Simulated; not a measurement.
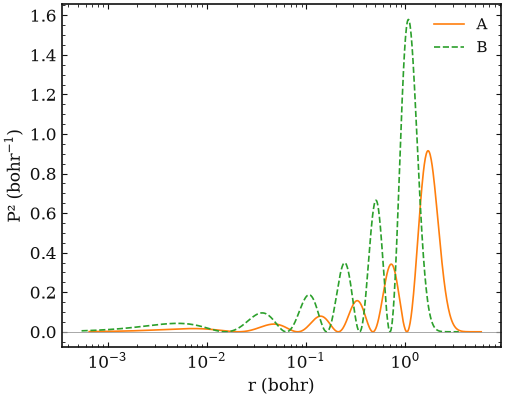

Two nuclei with the same 67 electrons, [Xe] 4f11 6s2, were computed: Ir¹⁰⁺; U²⁵⁺. Computed with the in-house radial solver: scalar-relativistic Kohn-Sham, LDA (Slater exchange, Perdew-Wang correlation), spin-unpolarised, spherical densities, finite nucleus.

The plot shows P² of the 6s orbital in both runs (large components where relativistic).

Which curve belongs to which run?

A is Ir¹⁰⁺ (⟨r⟩ = 1.72 bohr, eigenvalue −129.8 eV); B is U²⁵⁺ (⟨r⟩ = 1.05 bohr, eigenvalue −507.6 eV). The larger nuclear charge pulls the orbital in.

Timing: two timed runs behind this took 0.18 s of wall time each, on one thread (processor not recorded).
